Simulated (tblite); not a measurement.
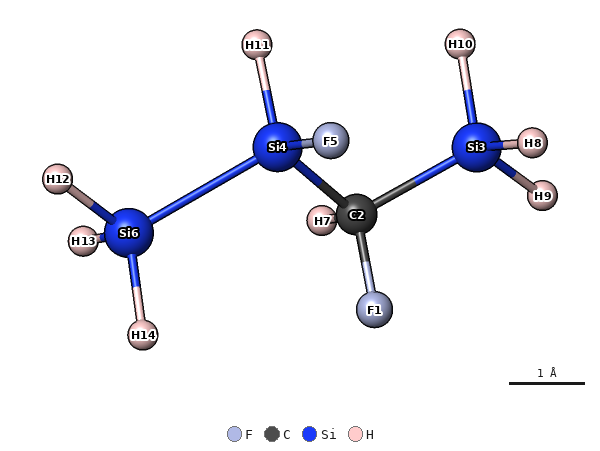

**Figure 1.** The structure as given in the input (ball-and-stick view, seen at a tilt; atoms are numbered from 1 in the order of the input).

## Geometry relaxation of CH$_{8}$F$_{2}$Si$_{3}$

The run: geometry relaxation of CH$_{8}$F$_{2}$Si$_{3}$. Method and program: GFN2-xTB geometry optimisation, gas phase (tblite 0.8.0).

**Input file**
```
{"job": {"xc": "GFN2-xTB", "basis": "xTB", "kind": "relax"}, "charge": 0, "multiplicity": 1}
F      0.098000    -1.730700     0.812800
C      0.571000    -0.776600    -0.050500
Si     2.353400    -0.456400     0.338200
Si    -0.339200     0.802400     0.167700
F     -0.169500     1.357200     1.677200
Si    -2.567500     0.384300    -0.286800
H      0.462000    -1.173700    -1.058000
H      2.592500    -0.005900     1.737300
H      3.158200    -1.684100     0.115200
H      2.901200     0.569100    -0.584200
H      0.154100     1.835100    -0.770600
H     -3.362500     1.638700    -0.228100
H     -2.695000    -0.165900    -1.651400
H     -3.157300    -0.593900     0.660600
```

The first line tells a small driver script what to run in tblite; the rest is the geometry in Å.

Launched with:
```bash
OMP_NUM_THREADS=1 python <driver script> task.json out
```

**What the program printed**
```
step      E/eV     max force
  0    -568.72564    2.565
  1    -568.89153    1.249
  2    -568.96756    0.417
  3    -568.98361    0.408
  4    -569.00667    0.318
  5    -569.02058    0.305
  6    -569.03199    0.232
  7    -569.03922    0.245
  8    -569.04618    0.222
  9    -569.05256    0.190
 10    -569.05759    0.198
 11    -569.06153    0.146
 12    -569.06483    0.139
 13    -569.06749    0.121
 14    -569.06983    0.115
 15    -569.07176    0.111
 16    -569.07311    0.109
 17    -569.07420    0.095
 18    -569.07530    0.122
 19    -569.07646    0.101
 20    -569.07766    0.100
 21    -569.07894    0.100
 22    -569.08038    0.108
 23    -569.08202    0.130
 24    -569.08355    0.096
 25    -569.08453    0.085
 26    -569.08506    0.052
 27    -569.08547    0.047
 28    -569.08587    0.046
 29    -569.08627    0.058
 30    -569.08664    0.055
 31    -569.08702    0.057
 32    -569.08743    0.063
 33    -569.08778    0.046
 34    -569.08803    0.044
 35    -569.08825    0.040
 36    -569.08857    0.059
 37    -569.08901    0.076
 38    -569.08946    0.063
 39    -569.08982    0.038
 40    -569.08982    0.038
 41    -569.09000    0.035
 42    -569.09078    0.036
 43    -569.09088    0.033
 44    -569.09125    0.039
 45    -569.09143    0.044
 46    -569.09179    0.055
 47    -569.09212    0.052
 48    -569.09247    0.038
 49    -569.09274    0.043
 50    -569.09301    0.037
 51    -569.09327    0.045
 52    -569.09356    0.052
 53    -569.09391    0.066
 54    -569.09436    0.076
 55    -569.09487    0.074
 56    -569.09537    0.050
 57    -569.09581    0.062
 58    -569.09626    0.074
 59    -569.09679    0.071
 60    -569.09734    0.062
 61    -569.09782    0.057
 62    -569.09820    0.042
 63    -569.09856    0.049
 64    -569.09897    0.052
 65    -569.09946    0.068
 66    -569.09998    0.069
 67    -569.10052    0.085
 68    -569.10116    0.086
 69    -569.10188    0.065
 70    -569.10258    0.059
 71    -569.10317    0.055
 72    -569.10369    0.075
 73    -569.10430    0.078
 74    -569.10505    0.089
 75    -569.10583    0.074
 76    -569.10648    0.079
 77    -569.10710    0.082
 78    -569.10783    0.099
 79    -569.10863    0.114
 80    -569.10923    0.083
 81    -569.10948    0.063
 82    -569.10976    0.039
 83    -569.10998    0.034
 84    -569.11041    0.049
 85    -569.11078    0.048
 86    -569.11099    0.032
 87    -569.11108    0.031
 88    -569.11115    0.028
 89    -569.11125    0.033
 90    -569.11138    0.034
 91    -569.11151    0.024
 92    -569.11159    0.017
 93    -569.11164    0.018
 94    -569.11170    0.025
 95    -569.11179    0.025
 96    -569.11188    0.020
 97    -569.11196    0.024
 98    -569.11204    0.024
 99    -569.11212    0.022
100    -569.11220    0.020
101    -569.11224    0.016
102    -569.11228    0.015
103    -569.11232    0.017
104    -569.11240    0.031
105    -569.11252    0.040
106    -569.11266    0.035
107    -569.11274    0.018
108    -569.11277    0.014
109    -569.11279    0.013
110    -569.11283    0.021
111    -569.11290    0.031
112    -569.11302    0.032
113    -569.11313    0.022
114    -569.11322    0.023
115    -569.11331    0.024
116    -569.11342    0.033
117    -569.11357    0.038
118    -569.11371    0.025
119    -569.11381    0.031
120    -569.11389    0.025
121    -569.11401    0.034
122    -569.11416    0.039
123    -569.11431    0.027
124    -569.11438    0.015
125    -569.11441    0.015
126    -569.11443    0.015
127    -569.11446    0.014
128    -569.11449    0.014
129    -569.11453    0.013
130    -569.11456    0.012
131    -569.11458    0.012
132    -569.11459    0.010
133    -569.11460    0.009
134    -569.11462    0.010
135    -569.11463    0.011
136    -569.11466    0.014
137    -569.11468    0.014
138    -569.11471    0.011
139    -569.11472    0.009
140    -569.11474    0.009
141    -569.11475    0.012
142    -569.11477    0.012
143    -569.11479    0.011
144    -569.11481    0.010
145    -569.11482    0.011
146    -569.11484    0.012
147    -569.11488    0.014
148    -569.11492    0.016
149    -569.11497    0.014
150    -569.11500    0.011
151    -569.11501    0.007
152    -569.11502    0.007
153    -569.11502    0.005
154    -569.11503    0.006
155    -569.11503    0.006
156    -569.11504    0.005
157    -569.11504    0.004
158    -569.11504    0.003
```

**Trajectory as extended XYZ (Å, eV, eV/Å), 8 of the 12 frames kept, from step=0 to step=158**
```
14
Properties=species:S:1:pos:R:3:forces:R:3 step=0 energy=-568.72564
F     0.0980   -1.7307    0.8128   -0.4770  -0.7210   0.4470
C     0.5710   -0.7766   -0.0505    0.5820  -0.4420  -0.4680
Si    2.3534   -0.4564    0.3382    2.4660   0.0390   0.4260
Si   -0.3392    0.8024    0.1677   -1.9610   1.6080  -0.3820
F    -0.1695    1.3572    1.6772    0.2300  -0.0490  -0.2260
Si   -2.5675    0.3843   -0.2868   -0.2410   0.0550   0.2810
H     0.4620   -1.1737   -1.0580   -0.1320  -0.0900  -0.1380
H     2.5925   -0.0059    1.7373   -0.2670  -0.1680  -0.4630
H     3.1582   -1.6841    0.1152   -0.2820   0.2130   0.0850
H     2.9012    0.5691   -0.5842   -0.2820  -0.1870   0.1560
H     0.1541    1.8351   -0.7706    0.2300  -0.1980   0.4120
H    -3.3625    1.6387   -0.2281    0.1380  -0.3590  -0.0290
H    -2.6950   -0.1659   -1.6514   -0.0450   0.0640   0.1730
H    -3.1573   -0.5939    0.6606    0.0410   0.2370  -0.2750
14
Properties=species:S:1:pos:R:3:forces:R:3 step=28 energy=-569.08587
F     0.1253   -1.7005    0.7667    0.0090   0.0060  -0.0130
C     0.6672   -0.7001   -0.0578    0.0130  -0.0110  -0.0150
Si    2.5302   -0.4985    0.3718   -0.0290  -0.0130   0.0030
Si   -0.4617    0.8487    0.0724    0.0370  -0.0270   0.0080
F    -0.2382    1.3942    1.5799    0.0120   0.0280   0.0190
Si   -2.6911    0.3851   -0.2749   -0.0360  -0.0170  -0.0020
H     0.5796   -1.1102   -1.0709    0.0160   0.0030  -0.0190
H     2.6659   -0.0702    1.7572   -0.0190   0.0190   0.0360
H     3.1982   -1.7823    0.1643   -0.0190  -0.0390   0.0040
H     3.0504    0.4949   -0.5678    0.0020   0.0300  -0.0150
H     0.2027    1.8839   -0.7166    0.0050   0.0350  -0.0240
H    -3.5132    1.5990   -0.2008    0.0210  -0.0100  -0.0020
H    -2.8653   -0.1707   -1.6239   -0.0140   0.0050   0.0220
H    -3.2505   -0.5738    0.6798    0.0020  -0.0090  -0.0010
14
Properties=species:S:1:pos:R:3:forces:R:3 step=43 energy=-569.09088
F     0.1332   -1.7029    0.7179   -0.0230   0.0050  -0.0230
C     0.6799   -0.6854   -0.0832    0.0120   0.0040  -0.0020
Si    2.5326   -0.5014    0.3883    0.0090   0.0050   0.0050
Si   -0.4597    0.8537    0.0564   -0.0040  -0.0090  -0.0070
F    -0.2294    1.4161    1.5587    0.0150  -0.0050  -0.0190
Si   -2.6935    0.3694   -0.2613    0.0110   0.0030   0.0050
H     0.6156   -1.0808   -1.1041   -0.0110   0.0130  -0.0050
H     2.6442   -0.0654    1.7764   -0.0170  -0.0050  -0.0160
H     3.1549   -1.8133    0.1991    0.0050   0.0230   0.0160
H     3.0891    0.4835   -0.5437   -0.0050  -0.0210   0.0200
H     0.1769    1.9013   -0.7434    0.0020  -0.0110  -0.0020
H    -3.4956    1.5953   -0.1769   -0.0120  -0.0100   0.0090
H    -2.9056   -0.1827   -1.6059    0.0110   0.0010   0.0200
H    -3.2430   -0.5878    0.7012    0.0080   0.0060   0.0000
14
Properties=species:S:1:pos:R:3:forces:R:3 step=71 energy=-569.10317
F     0.0516   -1.7378    0.4703    0.0020   0.0450   0.0220
C     0.6750   -0.6665   -0.1946    0.0440  -0.0270  -0.0200
Si    2.4754   -0.5098    0.4557   -0.0210  -0.0290   0.0010
Si   -0.4353    0.8864   -0.0214    0.0470  -0.0280  -0.0050
F    -0.0978    1.4719    1.4522   -0.0280   0.0230   0.0090
Si   -2.6643    0.3469   -0.1910   -0.0420   0.0040   0.0180
H     0.6871   -0.9799   -1.2444    0.0350   0.0180  -0.0250
H     2.4391   -0.0508    1.8404    0.0140  -0.0090  -0.0130
H     3.0966   -1.8312    0.3634    0.0080   0.0140  -0.0050
H     3.1283    0.4578   -0.4306    0.0060  -0.0260   0.0270
H     0.1745    1.9082   -0.8711   -0.0030   0.0180  -0.0150
H    -3.4922    1.5505   -0.0551   -0.0270  -0.0130  -0.0100
H    -2.9331   -0.2304   -1.5138   -0.0180   0.0130   0.0140
H    -3.1054   -0.6158    0.8194   -0.0150  -0.0030   0.0010
14
Properties=species:S:1:pos:R:3:forces:R:3 step=86 energy=-569.11099
F     0.0327   -1.7227    0.2615    0.0030  -0.0090   0.0000
C     0.7130   -0.6226   -0.2942    0.0050   0.0030   0.0030
Si    2.4487   -0.5368    0.5220    0.0240   0.0000   0.0170
Si   -0.4299    0.9095   -0.1253   -0.0070   0.0180   0.0090
F    -0.0715    1.5446    1.3253    0.0000   0.0080   0.0060
Si   -2.6625    0.3224   -0.1271    0.0250   0.0110  -0.0020
H     0.8221   -0.8803   -1.3533   -0.0090  -0.0020  -0.0110
H     2.3070   -0.0827    1.9006   -0.0020  -0.0070   0.0080
H     3.0223   -1.8817    0.4818   -0.0040   0.0030  -0.0130
H     3.2326    0.4024   -0.2824   -0.0060  -0.0030   0.0020
H     0.1288    1.9382   -1.0043   -0.0200  -0.0220  -0.0130
H    -3.5014    1.5110    0.0635   -0.0110   0.0030   0.0020
H    -3.0386   -0.2675   -1.4161    0.0020  -0.0030  -0.0040
H    -3.0038   -0.6342    0.9275   -0.0010   0.0000  -0.0020
14
Properties=species:S:1:pos:R:3:forces:R:3 step=114 energy=-569.11322
F     0.0276   -1.7171    0.2092    0.0080   0.0040  -0.0070
C     0.7223   -0.6065   -0.3086   -0.0020  -0.0010  -0.0060
Si    2.4377   -0.5506    0.5532   -0.0070   0.0000   0.0030
Si   -0.4259    0.9229   -0.1564   -0.0130   0.0170   0.0050
F    -0.0237    1.6249    1.2512   -0.0030   0.0010   0.0100
Si   -2.6504    0.3161   -0.0994   -0.0150   0.0010   0.0000
H     0.8567   -0.8429   -1.3701    0.0000  -0.0230   0.0010
H     2.2554   -0.1698    1.9498    0.0020  -0.0010  -0.0060
H     3.0079   -1.8946    0.4592    0.0100   0.0120  -0.0070
H     3.2345    0.4277   -0.1891   -0.0010  -0.0080   0.0140
H     0.0799    1.9184   -1.1021    0.0050  -0.0070  -0.0040
H    -3.5029    1.4922    0.1073   -0.0030   0.0150  -0.0010
H    -3.0436   -0.2776   -1.3813   -0.0010  -0.0020  -0.0120
H    -2.9761   -0.6437    0.9566    0.0190  -0.0060   0.0110
14
Properties=species:S:1:pos:R:3:forces:R:3 step=129 energy=-569.11453
F     0.0076   -1.7059    0.1778    0.0020  -0.0040   0.0020
C     0.7214   -0.6011   -0.3273   -0.0060   0.0090  -0.0050
Si    2.4142   -0.5601    0.5781    0.0010  -0.0080   0.0000
Si   -0.4196    0.9387   -0.2023   -0.0040  -0.0120  -0.0010
F     0.0062    1.6813    1.1779    0.0010  -0.0020   0.0010
Si   -2.6372    0.3153   -0.0799    0.0000   0.0040  -0.0030
H     0.8777   -0.8450   -1.3838    0.0050   0.0000  -0.0070
H     2.1803   -0.2704    1.9881   -0.0010   0.0040   0.0090
H     3.0243   -1.8805    0.4201    0.0020   0.0010  -0.0010
H     3.2138    0.4736   -0.0783    0.0010   0.0090  -0.0020
H     0.0714    1.9046   -1.1855    0.0060  -0.0060   0.0010
H    -3.4966    1.4826    0.1490   -0.0010   0.0040   0.0040
H    -3.0634   -0.2882   -1.3471   -0.0010  -0.0010   0.0000
H    -2.9007   -0.6454    0.9928   -0.0040   0.0020   0.0010
14
Properties=species:S:1:pos:R:3:forces:R:3 step=158 energy=-569.11504
F     0.0192   -1.7254    0.1719    0.0020   0.0010   0.0020
C     0.7263   -0.6154   -0.3302    0.0010  -0.0020  -0.0010
Si    2.4150   -0.5548    0.5834   -0.0020   0.0010  -0.0010
Si   -0.4199    0.9202   -0.2110   -0.0010   0.0000  -0.0020
F     0.0096    1.6711    1.1638    0.0000  -0.0020   0.0000
Si   -2.6442    0.3246   -0.0775   -0.0010  -0.0010   0.0010
H     0.8907   -0.8586   -1.3859    0.0000   0.0000   0.0000
H     2.1680   -0.3012    1.9985   -0.0010   0.0010   0.0010
H     3.0604   -1.8549    0.3995    0.0000   0.0000  -0.0010
H     3.1894    0.5140   -0.0474    0.0000  -0.0010   0.0010
H     0.0746    1.8772   -1.2013    0.0000   0.0020  -0.0010
H    -3.4830    1.5067    0.1537   -0.0010   0.0010   0.0000
H    -3.0887   -0.2772   -1.3391    0.0020   0.0010   0.0010
H    -2.9181   -0.6267    1.0011   -0.0010   0.0000   0.0000
```

**Results in brief**

| quantity | value |
| --- | --- |
| outcome | converged |
| total energy | −569.1150 eV |
| hardware | 1 CPU thread, shared host |
| wall time | 0.74 s |
| peak memory | 0.2 GiB |

Hardware used: one thread of AMD EPYC 9R45. The machine was shared with other jobs.
